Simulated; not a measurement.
# linear Ba chain: one chain at several levels of theory

Wanted: the relaxed geometry and the open channels of the linear Ba chain, by several methods.

Calculated with an electronic-structure code; DFT PBE, plane waves, PAW; relaxation of a chain's period, in the first sound run; inputs show where later runs differ.

## 1. Set-up

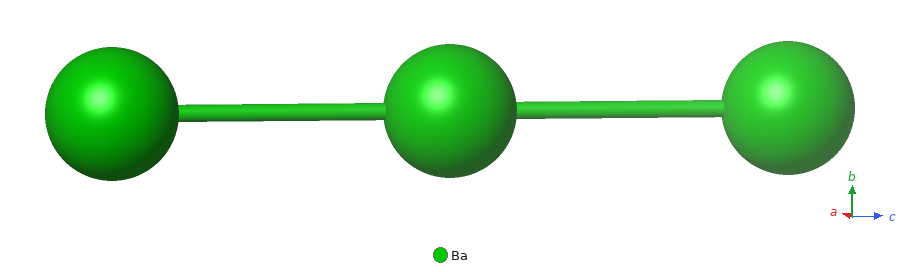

The cell as given, from the side, with the c axis across the page (barium green). 1×1×2 cells are drawn. Some periodic images of atoms are drawn too.

The cell holds 1 atom: 1 Ba. Cell: a = 12.000 Å, b = 12.000 Å, c = 3.999 Å, α = 90.0°, β = 90.0°, γ = 90.0°. Vacuum lies along a and b. The structure's axis is c.

## 2. The relaxed wire, level PBE, cutoff 420 eV

Band widths follow the bond lengths, so the chain is relaxed first. The atoms and the third cell vector are free; the box across stays fixed as vacuum. Moments are seeded so that a magnetic state can form if it lies lower. A Fermi-Dirac smearing is set since the result may be a metal. The pressure printed is a third of the stress's trace over the whole box, vacuum included; only the stress along the axis is relaxed.

input.yaml reads:

```yaml
crystal:
  lattice:
    - [12.0, 0.0, 0.0]
    - [0.0, 12.0, 0.0]
    - [0.0, 0.0, 3.999]
  atoms:
    - { symbol: Ba, position: [0.5, 0.5, 0.0], spin: 0.5 }
magnetization:
  spin_polarized: true
kpoints:
  mp_grid: { grid: [1, 1, 21] }
scf:
  occupations: { method: fermi_dirac, width: 0.05 }
hamiltonian:
  xc: pbe
relax:
  cell: { fix: [a, b, alpha, beta, gamma] }
  max_steps: 60
```

The run is started by

```bash
$ dft run input.yaml --threads 4 --pin off --max-ram 16384MiB --backend cpu --events-out ev --progress --plain --runs-dir out
```

Numbers of over 12 decimals in the logs are rounded to 6 here.

Log:

```text
Engine: dft, aarch64-unknown-linux-gnu
Pseudopotentials: kind: paw
Pseudopotential: Ba, paw, valence charge 10, recommended cutoff 420 eV (normal), Ba.paw
Functional definition: PBE
  parameter kappa = 0.804
  parameter beta = 0.066725
  exchange = pbe_x(kappa = kappa, mu = beta*pi^2/3)
  correlation = pbe_c(beta = beta)
Crystal: 1 atoms, lattice volume = 575.856 Å³
Basis set: ecut = 420 eV, 11237 PW (Γ), exchange–correlation on 162×162×54 points (8 copies of the dense FFT grid, shifted against one another)
Bands: 10, of which v1, the nominal top of the filled ones, is band 5 counted from 1 (4 counted from 0)
Symmetry: 16 space group operations
Space group: P4/mmm (ITA 123), of the structure as read, at distance tolerance 8.3e-5 Å
Magnetic group: BNS 123.339 (UNI 999), of the structure as read, at distance tolerance 8.3e-5 Å
k-points: 11 of 21
Non-local potential: Ba, projectors of the file, l = 0: 3, l = 1: 2, l = 2: 2, l = 3: 2
PAW form: soft (Blöchl's): semilocal exchange-correlation on the pseudo side does not see the compensation charge
PAW one-centre angular grid: Ba, 194 points (default); XC on 64 Gauss nodes
Initial density: superposition of atomic densities (neutral atoms: chi_scale 0, normalization atom)
Starting moments: Σ|m| = 0.5 μB on 1 of 1 site
Initial wavefunctions: pseudopotential atomic-orbital guess
Functional: x = pbe(κ = 0.804, μ = 0.219515), c = pbe(β = 0.066725)
SCF iter   1: F=—  HF=-5948.264687 eV  |F-HF|=—  |Δ(HF+E_count)|=         —  Δρ=4.07e-3 (↑3.90e-3 ↓4.07e-3)  dr2=1.15e0  dr2_m=2.63e-2  M=0.317 μB ∫|m|=0.317 μB  β_m=0.30  ethr=3.10e-3  ⟨swp⟩=10.3  Hψ=2274  notcnv=0
preconditioner: auto → LDOS  [metal: Δε(μ)=0.051 eV  Ē_g=1.634 eV  σ=0.050 eV  W_gap=0.24  n_scr=20 (ndim 8)  ℏωp=2.2 eV  f_vac=0.648  D(μ)=4.32/eV (n_scr^D=12)]
spin=Collinear: LDOS preconditioning applied to the charge; magnetization (m = ρ↑ − ρ↓) channel mixes plain (no charge-response kernel on spin).
SCF iter   2: F=—  HF=-5948.174931 eV  |F-HF|=—  |Δ(HF+E_count)|=   8.98e-2  Δρ=3.04e-3 (↑3.04e-3 ↓3.02e-3)  dr2=7.32e-1  dr2_m=1.32e-2  M=0.352 μB ∫|m|=0.352 μB  β_m=0.30  ethr=3.10e-3  ⟨swp⟩=1.4  Hψ=406  notcnv=0
SCF iter   3: F=—  HF=-5948.023293 eV  |F-HF|=—  |Δ(HF+E_count)|=   1.52e-1  Δρ=1.52e-3 (↑1.52e-3 ↓1.47e-3)  dr2=2.63e-2  dr2_m=7.05e-3  M=0.426 μB ∫|m|=0.426 μB  β_m=0.30  ethr=3.10e-3  ⟨swp⟩=3.9  Hψ=474  notcnv=0
SCF iter   4: F=—  HF=-5948.036378 eV  |F-HF|=—  |Δ(HF+E_count)|=   1.31e-2  Δρ=1.13e-3 (↑1.13e-3 ↓9.59e-4)  dr2=1.51e-2  dr2_m=3.90e-3  M=0.489 μB ∫|m|=0.489 μB  β_m=1.00  ethr=2.63e-4  ⟨swp⟩=2.5  Hψ=385  notcnv=0
SCF iter   5: F=—  HF=-5948.062545 eV  |F-HF|=—  |Δ(HF+E_count)|=   2.62e-2  Δρ=6.46e-4 (↑6.46e-4 ↓5.56e-4)  dr2=1.51e-3  dr2_m=1.62e-3  M=0.682 μB ∫|m|=0.683 μB  β_m=1.00  ethr=1.51e-4  ⟨swp⟩=3.1  Hψ=439  notcnv=0
SCF iter   6: F=—  HF=-5948.077636 eV  |F-HF|=—  |Δ(HF+E_count)|=   1.51e-2  Δρ=3.33e-4 (↑3.33e-4 ↓3.27e-4)  dr2=4.02e-4  dr2_m=5.00e-4  M=0.785 μB ∫|m|=0.788 μB  β_m=1.00  ethr=1.51e-5  ⟨swp⟩=2.1  Hψ=433  notcnv=0
SCF iter   7: F=—  HF=-5948.082029 eV  |F-HF|=—  |Δ(HF+E_count)|=   4.39e-3  Δρ=1.45e-4 (↑1.45e-4 ↓1.36e-4)  dr2=9.69e-5  dr2_m=8.27e-5  M=0.830 μB ∫|m|=0.834 μB  β_m=1.00  ethr=4.02e-6  ⟨swp⟩=2.7  Hψ=432  notcnv=0
SCF iter   8: F=—  HF=-5948.082870 eV  |F-HF|=—  |Δ(HF+E_count)|=   8.41e-4  Δρ=7.16e-5 (↑3.88e-5 ↓7.16e-5)  dr2=9.64e-5  dr2_m=1.20e-5  M=0.849 μB ∫|m|=0.853 μB  β_m=0.30  ethr=9.69e-7  ⟨swp⟩=2.4  Hψ=377  notcnv=0
Mixer restart at iter 8: flushing history
spin-set hold released at iteration 8 (site moments contracting): the magnetisation degrees of freedom join the quasi-Newton model from the next iteration; the mixer history was flushed
SCF iter   9: F=—  HF=-5948.082961 eV  |F-HF|=—  |Δ(HF+E_count)|=   9.12e-5  Δρ=5.92e-5 (↑3.26e-5 ↓5.92e-5)  dr2=5.85e-5  dr2_m=8.69e-6  M=0.852 μB ∫|m|=0.855 μB  β_m=0.65  ethr=9.64e-7  ⟨swp⟩=1.3  Hψ=227  notcnv=0
SCF iter  10: F=—  HF=-5948.083095 eV  |F-HF|=—  |Δ(HF+E_count)|=   1.34e-4  Δρ=1.51e-5 (↑1.34e-5 ↓1.51e-5)  dr2=6.63e-7  dr2_m=9.86e-7  M=0.862 μB ∫|m|=0.866 μB  β_m=0.82  ethr=5.85e-7  ⟨swp⟩=3.0  Hψ=329  notcnv=0
SCF iter  11: F=—  HF=-5948.083106 eV  |F-HF|=—  |Δ(HF+E_count)|=   1.12e-5  Δρ=4.56e-6 (↑4.56e-6 ↓4.26e-6)  dr2=5.11e-8  dr2_m=9.44e-8  M=0.865 μB ∫|m|=0.869 μB  β_m=0.91  ethr=1.00e-9  ⟨swp⟩=3.1  Hψ=873  notcnv=0
SCF iter  12: F=—  HF=-5948.083107 eV  |F-HF|=—  |Δ(HF+E_count)|=   1.00e-6  Δρ=1.73e-6 (↑1.73e-6 ↓1.37e-6)  dr2=3.29e-8  dr2_m=1.00e-8  M=0.866 μB ∫|m|=0.869 μB  β_m=0.96  ethr=5.11e-10  ⟨swp⟩=4.8  Hψ=657  notcnv=0
SCF iter  13: F=—  HF=-5948.083107 eV  |F-HF|=—  |Δ(HF+E_count)|=   1.16e-7  Δρ=4.30e-7 (↑3.88e-7 ↓4.30e-7)  dr2=2.00e-9  dr2_m=6.10e-10  M=0.866 μB ∫|m|=0.870 μB  β_m=0.91  ethr=3.29e-10  ⟨swp⟩=4.0  Hψ=585  notcnv=0
SCF iter  14: F=-5948.083107 eV  HF=-5948.083107 eV  |F-HF|=5.36e-10  |Δ(HF+E_count)|=   6.48e-9  Δρ=1.42e-7 (↑8.66e-8 ↓1.42e-7)  dr2=1.61e-10  dr2_m=5.67e-11  M=0.866 μB ∫|m|=0.870 μB  ethr=2.00e-11  ⟨swp⟩=3.3  Hψ=541  notcnv=0
SCF 1 converged in 14 iterations: F = -5948.083107 eV  dr2 = 1.61e-10
  greatest PAW one-centre occupation: 0.959 electrons in one spin orbital (limit 2), on the Ba atom at site 0 (counted from 0), in its partial waves of l = 0
relax step   1: F+E_penalty+E_count = -5948.08310683 eV  Δ(F+E_penalty+E_count) = +0.000e0 eV  max|allowed force component| = 0.000e0 eV/Å  Δτ_max = 0.0000 Å  P = +0.019 GPa  Ω = 575.856 Å³  fix = [a, b, alpha, beta, gamma]  reactions: a -0.009, b -0.009 GPa  (14 SCF iters, dr2 threshold 1.00e-7 eV, accepted)
Crystal: 1 atoms, lattice volume = 577.079 Å³
Initial density: handed on by an earlier stage of this run
Starting moments: Σ|m| = 0.5 μB on 1 of 1 site; this step starts from the density that it was given
Initial wavefunctions: those handed on with the density
iter 1 solved again at ethr=1.74e-7 eV; its pass at ethr=3.10e-3 eV (dr2=1.74e-5 eV) is discarded
SCF iter   1: F=—  HF=-5948.083598 eV  |F-HF|=—  |Δ(HF+E_count)|=         —  Δρ=2.71e-5 (↑2.71e-5 ↓1.31e-5)  dr2=2.45e-5  dr2_m=1.08e-6  M=0.862 μB ∫|m|=0.865 μB  β_m=0.30  ethr=1.74e-7  ⟨swp⟩=3.5  Hψ=2274  notcnv=0
preconditioner: auto → LDOS  [metal: Δε(μ)=0.059 eV  Ē_g=1.603 eV  σ=0.050 eV  W_gap=0.27  n_scr=20 (ndim 8)  ℏωp=2.2 eV  f_vac=0.684  D(μ)=1.98/eV (n_scr^D=8)]
spin=Collinear: LDOS preconditioning applied to the charge; magnetization (m = ρ↑ − ρ↓) channel mixes plain (no charge-response kernel on spin).
[...]
SCF iter   4: F=—  HF=-5948.086775 eV  |F-HF|=—  |Δ(HF+E_count)|=   5.56e-5  Δρ=8.28e-6 (↑5.74e-6 ↓8.28e-6)  dr2=1.74e-6  dr2_m=1.81e-7  M=0.782 μB ∫|m|=0.788 μB  β_m=0.90  ethr=2.86e-7  ⟨swp⟩=2.6  Hψ=357  notcnv=0
SCF iter   5: F=—  HF=-5948.086829 eV  |F-HF|=—  |Δ(HF+E_count)|=   5.44e-5  Δρ=2.90e-6 (↑2.62e-6 ↓2.90e-6)  dr2=1.63e-7  dr2_m=2.80e-8  M=0.782 μB ∫|m|=0.787 μB  β_m=0.95  ethr=1.74e-8  ⟨swp⟩=2.9  Hψ=346  notcnv=0
iter 6 did not close the SCF: its close was put off for a magnetic moment that had not settled (scf_convergence_deferred on its scf_iter line)
SCF iter   6: F=-5948.086830 eV  HF=-5948.086830 eV  |F-HF|=3.22e-8  |Δ(HF+E_count)|=   5.17e-7  Δρ=1.09e-6 (↑7.72e-7 ↓1.09e-6)  dr2=1.05e-8  dr2_m=4.14e-9  M=0.782 μB ∫|m|=0.787 μB  β_m=0.97  ethr=1.19e-10  ⟨swp⟩=3.7  Hψ=871  notcnv=0
iter 7 did not close the SCF: its close was put off for a magnetic moment that had not settled (scf_convergence_deferred on its scf_iter line)
SCF iter   7: F=-5948.086830 eV  HF=-5948.086830 eV  |F-HF|=4.09e-9  |Δ(HF+E_count)|=   6.41e-8  Δρ=4.02e-7 (↑4.02e-7 ↓3.03e-7)  dr2=7.89e-10  dr2_m=5.90e-10  M=0.782 μB ∫|m|=0.787 μB  β_m=0.99  ethr=1.05e-10  ⟨swp⟩=2.6  Hψ=823  notcnv=0
iter 8 did not close the SCF: its close was put off for a magnetic moment that had not settled (scf_convergence_deferred on its scf_iter line)
SCF iter   8: F=-5948.086830 eV  HF=-5948.086830 eV  |F-HF|=5.87e-10  |Δ(HF+E_count)|=   8.23e-9  Δρ=1.75e-7 (↑1.26e-7 ↓1.75e-7)  dr2=2.10e-10  dr2_m=1.09e-10  M=0.782 μB ∫|m|=0.787 μB  β_m=0.99  ethr=7.89e-12  ⟨swp⟩=2.0  Hψ=763  notcnv=0
SCF iter   9: F=-5948.086830 eV  HF=-5948.086830 eV  |F-HF|=2.73e-11  |Δ(HF+E_count)|=   1.63e-9  Δρ=4.39e-8 (↑3.72e-8 ↓4.39e-8)  dr2=7.93e-12  dr2_m=8.22e-12  M=0.782 μB ∫|m|=0.787 μB  ethr=2.10e-12  ⟨swp⟩=1.5  Hψ=694  notcnv=0
SCF 3 converged in 9 iterations: F = -5948.086830 eV  dr2 = 7.93e-12
relax step   3: F+E_penalty+E_count = -5948.08682964 eV  Δ(F+E_penalty+E_count) = -3.175e-3 eV  max|allowed force component| = 0.000e0 eV/Å  Δτ_max = 0.0000 Å  P = -0.008 GPa  Ω = 592.272 Å³  energy of the carried Pulay correction = -1.042e-5 eV  fix = [a, b, alpha, beta, gamma]  reactions: a -0.009, b -0.009 GPa  (9 SCF iters, dr2 threshold 1.19e-8 eV, accepted)
Basis set: ecut = 420 eV, 11557 PW (Γ), exchange–correlation on 162×162×60 points (8 copies of the dense FFT grid, shifted against one another)
Initial wavefunctions: pseudopotential atomic-orbital guess (no wavefunctions were taken with the density)
iter 1 solved again at ethr=1.16e-5 eV; its pass at ethr=3.10e-3 eV (dr2=1.16e-3 eV) is discarded
SCF iter   1: F=—  HF=-5948.086779 eV  |F-HF|=—  |Δ(HF+E_count)|=         —  Δρ=2.03e-6 (↑1.36e-6 ↓2.03e-6)  dr2=3.19e-8  dr2_m=4.06e-9  M=0.782 μB ∫|m|=0.787 μB  β_m=0.30  ethr=1.16e-5  ⟨swp⟩=2.4  Hψ=2788  notcnv=0
eigensolver tolerance schedule: the retry pair's looser diagonalisation over-reported the residual by 36336.71 of it (diagonalisation noise at an unbounded share of the residual, at the tolerance the schedule requests for it); recorded, not acted on — ethr = c·dr2/N_el stays at c = 1.0e-1
preconditioner: auto → Resta (q_TF=auto, 1.382 Å⁻¹)  ε∞=3.0  [insulator: Δε(μ)=0.147 eV  Ē_g=1.538 eV  σ=0.050 eV  W_gap=0.50  n_scr=20 (ndim 8)  ℏωp=2.2 eV  f_vac=0.682  D(μ)=1.87/eV (n_scr^D=8)  ε∞_Penn≈3.0  vacuum switching on, ρ_ref=1.7e-4 e/Å³]
spin=Collinear: Resta preconditioning applied to the charge; magnetization (m = ρ↑ − ρ↓) channel mixes plain (no charge-response kernel on spin).
SCF iter   2: F=—  HF=-5948.086839 eV  |F-HF|=—  |Δ(HF+E_count)|=   5.97e-5  Δρ=7.80e-7 (↑7.69e-7 ↓7.80e-7)  dr2=4.39e-9  dr2_m=3.28e-10  M=0.782 μB ∫|m|=0.788 μB  β_m=0.27  ethr=3.19e-10  ⟨swp⟩=4.0  Hψ=529  notcnv=0
SCF iter   3: F=—  HF=-5948.086840 eV  |F-HF|=—  |Δ(HF+E_count)|=   1.38e-6  Δρ=6.16e-7 (↑6.14e-7 ↓6.16e-7)  dr2=2.41e-9  dr2_m=2.11e-10  M=0.782 μB ∫|m|=0.788 μB  β_m=0.63  ethr=4.39e-11  ⟨swp⟩=2.5  Hψ=276  notcnv=0
SCF iter   4: F=—  HF=-5948.086841 eV  |F-HF|=—  |Δ(HF+E_count)|=   1.30e-6  Δρ=7.34e-8 (↑6.11e-8 ↓7.34e-8)  dr2=1.32e-10  dr2_m=1.70e-12  M=0.782 μB ∫|m|=0.788 μB  β_m=0.82  ethr=2.41e-11  ⟨swp⟩=3.0  Hψ=379  notcnv=0
SCF iter   5: F=—  HF=-5948.086841 eV  |F-HF|=—  |Δ(HF+E_count)|=   1.37e-8  Δρ=4.69e-8 (↑2.79e-8 ↓4.69e-8)  dr2=2.61e-11  dr2_m=2.58e-12  M=0.782 μB ∫|m|=0.788 μB  β_m=0.78  ethr=1.32e-12  ⟨swp⟩=4.1  Hψ=375  notcnv=0
SCF iter   6: F=—  HF=-5948.086841 eV  |F-HF|=—  |Δ(HF+E_count)|=  8.25e-10  Δρ=3.87e-8 (↑1.92e-8 ↓3.87e-8)  dr2=1.53e-11  dr2_m=1.81e-12  M=0.782 μB ∫|m|=0.788 μB  β_m=0.89  ethr=1.00e-12  ⟨swp⟩=5.9  Hψ=775  notcnv=0
SCF iter   7: F=-5948.086841 eV  HF=-5948.086841 eV  |F-HF|=3.55e-11  |Δ(HF+E_count)|=  4.21e-10  Δρ=2.42e-8 (↑1.17e-8 ↓2.42e-8)  dr2=5.57e-12  dr2_m=8.06e-13  M=0.782 μB ∫|m|=0.788 μB  ethr=1.00e-12  ⟨swp⟩=5.7  Hψ=744  notcnv=0
SCF 4 converged in 7 iterations: F = -5948.086841 eV  dr2 = 5.57e-12
relax step   4: F+E_penalty+E_count = -5948.08684139 eV  Δ(F+E_penalty+E_count) = -1.175e-5 eV  max|allowed force component| = 0.000e0 eV/Å  Δτ_max = 0.0000 Å  P = -0.008 GPa  Ω = 592.272 Å³  fix = [a, b, alpha, beta, gamma]  reactions: a -0.009, b -0.009 GPa  stress off target by 5.18e-3 GPa on what of the cell is left free  SCF on the basis re-selected at this cell (its energy is not comparable with the rows above)  (7 SCF iters)
basis re-selected at this cell: Δ(F+E_penalty+E_count) = -1.175e-5 eV, ΔP = +0.000 GPa vs the last step (what re-selecting the basis moved, of the pressure what is left beyond the Pulay correction that the steps carried, after the strain that the cell walked since its last selection, with what the two solves' SCF thresholds leave and, on support functions, any second-order correction that the steps lacked; it is no measure of the basis error at this ecutwfc). The dense FFT grid was sized anew with the basis: this SCF ran on 81×81×30 points, the steps before it on 81×81×27, so part of this shift can come from that change (see relax.cell in the input reference). [rest of the remark cut]
SCF converged after 7 iterations
Magnetization: 0.7822 μB (5.3911 up, 4.6089 down)
Absolute magnetization: 0.7891 μB (∫|ρ↑−ρ↓|, with the PAW one-centre terms)
Spin contamination: 0.0057 ħ² per cell (⟨S²⟩ above its minimum at these occupations)
Per-site moments (μB) at R_I (Å): [(0.345628, 1.696612)]
Free energy (F): -5948.086841 eV
Harris-Foulkes:  -5948.086841 eV  (|F-HF|=3.55e-11)
Internal energy: -5948.070488 eV  (E = F + TS)
E sigma→0 (E₀):  -5948.078665 eV
Entropy (-TS):   -0.016354 eV (-16.354 meV/atom)
Fermi energy:    -1.300906 eV
--- Per-component energies (eV) ---
  E_band       = -165.283108
  E_kinetic    = 165.377979
  E_local      = -1089.936993  (includes V_loc(G=0)·N_el)
  E_nonlocal   = 57.166255
  E_hartree    = 434.745103
  E_xc         = -165.058938
  E_vxc        = -131.615478  (∫ρ·V_xc dr)
  E_paw        = -5225.829391  (= ΣΔE_a)
  E_vpaw       = -35.765105  (= ΣTr[D̂ρ^β])
  E_aug_tail   = -0.000002  (compensation charges beyond the density's cutoff)
  E_ewald      = -124.534501
  E_smearing   = -0.016354  (= −TS)
  E_closure    = 0.000000  (closes the sum)
  Σ components = -5948.086841   (vs F -5948.086841, Δ=0.00e0)
--- Forces (eV/Å), atoms counted from 1 ---
  atom   1  Ba     0.00000000    -0.00000000    -0.00000000
  max |Σ_I F_I| component: 1.26e-29 eV/Å
--- Stress (GPa, compression-positive) ---
       -0.008698       0.000000      -0.000000
        0.000000      -0.008698      -0.000000
       -0.000000      -0.000000      -0.005176
  P = ⅓ Tr σ = -0.0075 GPa (-0.075 kbar)
--- Relaxed structure (3 steps of the walk, 3 accepted, 1 SCFs on fresh bases) ---
  F+E_penalty+E_count = -5948.08684139 eV   max|allowed force component| = 0.000e0 eV/Å   (the final SCF, on the basis selected at the relaxed cell)
  cell:  # Å, volume = 592.2720 Å³
    - [12.0, 0.0, 0.0]
    - [0.0, 12.0, 0.0]
    - [0.0, 0.0, 4.113000]
  atoms:
    - { symbol: Ba, position: [0.5, 0.5, 0.0] }
```

Run time: 14 s. Hardware: 4 threads of Arm Neoverse V1, shared host; peak memory 0.76 GiB.

The steps of the relaxation:

| step | energy less that of the first step (eV) | largest force component (eV/Å) | pressure (GPa) | volume (Å³) |
| --- | --- | --- | --- | --- |
| 1 | 0.0000 | 0.0000 | 0.02 | 575.86 |
| 2 | -0.0005 | 0.0000 | 0.02 | 577.08 |
| 3 | -0.0037 | 0.0000 | -0.01 | 592.27 |
| 4* | -0.0037 | 0.0000 | -0.01 | 592.27 |

Relaxation steps marked * repeat the geometry before them on a plane-wave basis chosen anew for their cell, so energy and pressure can jump there.

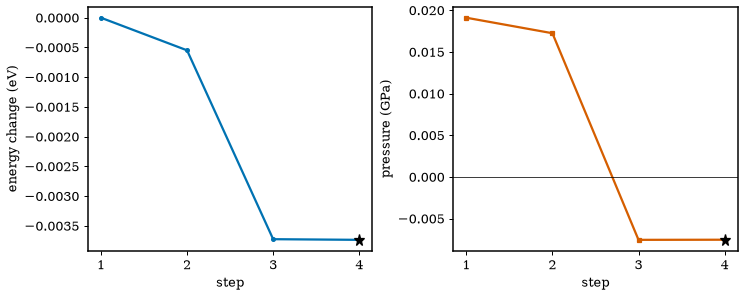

Energy and pressure along the relaxation. Stars mark steps on a basis chosen anew.

| cell as run | before | after | change |
| --- | --- | --- | --- |
| c (Å) | 3.999 | 4.113 | +2.9 % |

Final coordinates:

```
Ba
1.0
    12.00000    0.00000    0.00000
     0.00000   12.00000    0.00000
     0.00000    0.00000    4.11300
Ba
1
Cartesian
  6.0000 6.0000 0.0000
```

This step gave:

* energy at zero smearing: -5948.0787 eV
* total moment: 0.7822 μB
* absolute moment: 0.7891 μB
* cell length along the wire: 4.113 Å

Site moment by atom:

| atom | site moment (μB) |
| --- | --- |
| Ba1 | 0.346 |

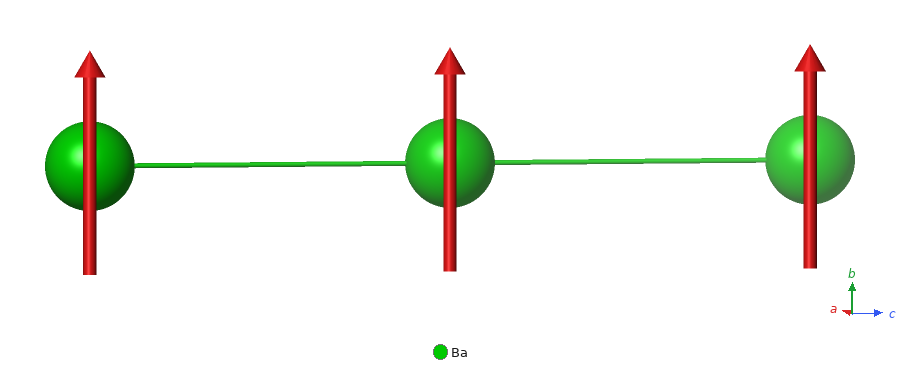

Site moment as arrows, the longest 0.346 μB. Up and down stand for the sign. Arrows give size and sign along the axis of quantisation, drawn up and down the page. 1×1×2 cells are drawn. Some periodic images of atoms are drawn too.

The cell's length comes to 4.113 Å with an absolute moment of 0.79 μB a cell.

[end of part 1 of 3]

[Logs are printed without paths, hosts, clocks, repeated set-up lines and the standing remarks that a program may print on its own settings, such as how far it seeks lower states.]

[Hosts, paths, dates, database ids (printed as entryN), source tags and the programs' standing remarks are cut or masked in the printed files.]
